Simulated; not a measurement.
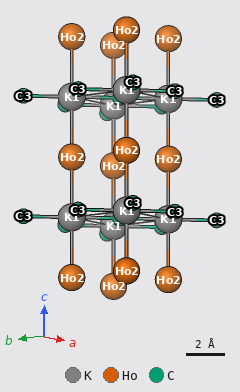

Starting structure of solid KHoC (a generated structure, set up in P4/mmm) (coarse preliminary run). The picture is a ball-and-stick view of the cell of the calculation, seen from a free direction.

Theory: DFT PBE, scalar-relativistic, plane waves, PAW; 4f electrons in the core of a trivalent norm-conserving potential.

Input
```yaml
crystal:
  lattice:
    - [3.6434948515, 0.0, 0.0]
    - [0.0, 3.6434948515, 0.0]
    - [0.0, 0.0, 6.4521002302]
  atoms:
    - { symbol: K, position: [0.0, 0.0, 0.0] }
    - { symbol: Ho, position: [0.0, 0.0, 0.5] }
    - { symbol: C, position: [0.5, 0.5, 0.0] }
basis:
  ecutwfc: 690
kpoints:
  mp_grid: { grid: [6, 6, 4] }
hamiltonian:
  xc: pbe
  pseudopotentials:
    kind: paw
    paw: { Ho: "pseudopotentials/pbe/nc/lanthanide_3plus/Ho.nc.paw" }
scf:
  occupations: { method: gaussian, width: 0.1 }
  lower_state_search: "off"
output:
  forces: true
  stress: true
  eigenvalues: true
relax:
  adjacent_minimum: "off"
  f_tol: 0.04
  max_steps: 70
  cell: { stress_tol: 0.4 }
```

Launched with:
```bash
dft run input.yaml --threads 1 --pin off --max-ram 2560MiB --backend cpu --events-out ev --progress --plain --runs-dir out
```

Question: Where does the relaxation end?

Answer: Over 1 accepted move (2 points after the start) the energy falls by 1.3 meV per atom. All forces vanish by symmetry, so only the cell relaxes. The pressure goes from 0.61 to 0.15 GPa. At 1 point the geometry stayed and the basis and grid were re-selected for the new cell (energy shift of less than 0.05 meV per atom at most each time). No atom moves by more than 0.005 Å relative to the cell. Cell: a = b 3.643 → 3.671 Å (+0.8 %), c 6.452 → 6.475 Å (+0.4 %). Volume +1.9 %. Some distances before and after: K1–C3 2.576 → 2.596 Å, K1–Ho2 3.226 → 3.238 Å. The space group stays P4/mmm (No. 123). Cost: 38 s on 1 thread of Intel(R) Xeon(R) Processor @ 2.50GHz (Skylake/Cascade Lake), on a shared host, peak memory 0.43 GiB.

The structure at the end:

```
K Ho C
1.0
     3.67127    0.00000    0.00000
     0.00000    3.67127    0.00000
     0.00000    0.00000    6.47529
K Ho C
1 1 1
Direct
  0.00000 0.00000 0.00000
  0.00000 0.00000 0.50000
  0.50000 0.50000 0.00000
```
